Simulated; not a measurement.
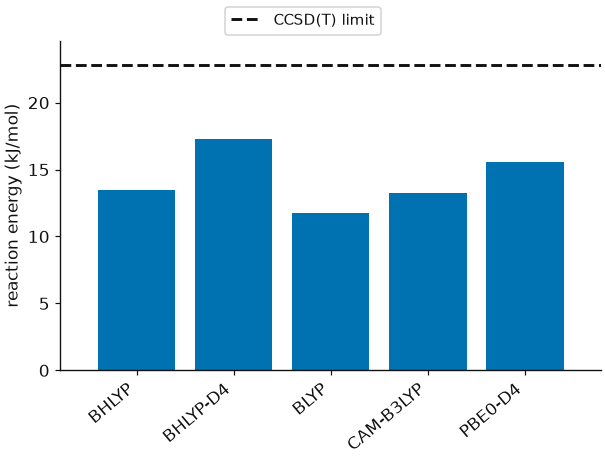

Electronic reaction energy of CH₃ClTe (ClC[TeH]) + HBr (Br) → CH₂BrCl (ClCBr) + H₂Te ([TeH2]) (SMILES in brackets) at several levels (functionals in def2-TZVPP unless a basis is named), isolated molecules at PBE0-D4 triple-zeta geometries, minima by their frequencies, no zero-point or thermal terms. The line is frozen-core CCSD(T) at the basis limit (MP2 extrapolated from triple and quadruple zeta, plus CCSD(T) less MP2 in a smaller set). No dispersion term is added to BHLYP, BLYP and CAM-B3LYP. Core potentials past Kr. The limit lies 5.2 kJ/mol from CCSD(T)/def2-TZVPP, so the line itself is uncertain by a part of that.

Question: Which level comes closest to the line (CCSD(T) limit), and which misses most?

Answer: Closest BHLYP-D4 (17.3 kJ/mol), against 22.8 kJ/mol; farthest BLYP (11.8 kJ/mol).

Question: Give the values.

Answer:
| level | kJ/mol | less CCSD(T) limit |
| --- | --- | --- |
| BHLYP | 13.5 | −9.3 |
| BHLYP-D4 | 17.3 | −5.5 |
| BLYP | 11.8 | −11.0 |
| CAM-B3LYP | 13.2 | −9.6 |
| PBE0-D4 | 15.6 | −7.2 |
| CCSD(T) limit | 22.8 | 0.0 |

Known limits of this run: no scalar relativity up to krypton; outer-core shells are correlated without core-valence functions, which makes the correlated values less sure; spin-orbit coupling is left out, and with Te it can shift these values.
